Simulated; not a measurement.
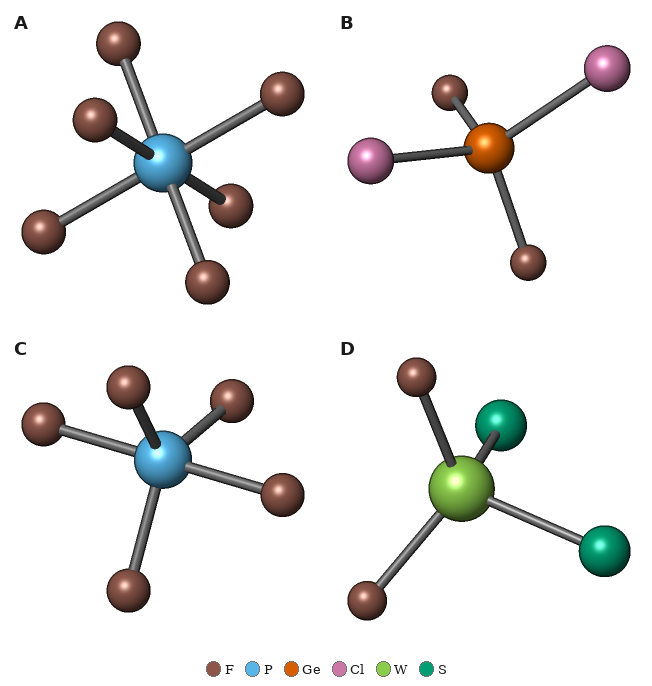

(Drawn from a calculation with the program.)

```xyz
6
charge 0, multiplicity 1
F    -0.0297   -1.1886    0.9818
P     0.0000    0.0000    0.0000
F    -1.3139    0.5313   -0.6074
F     0.1537   -1.0031   -1.2097
F     1.3436    0.6574   -0.3743
F    -0.1537    1.0031    1.2097
```

Which picture belongs to the input above?

C. The file holds PF5, `FP(F)(F)(F)F`.

Cost: 4 timed runs behind this (inputs of 5 to 7 atoms) took 2.9 to 31 s of wall time each, on 4 threads of Arm Neoverse V1 or Arm Neoverse V2. The hosts were shared, so the times are rough. The program was a development build.
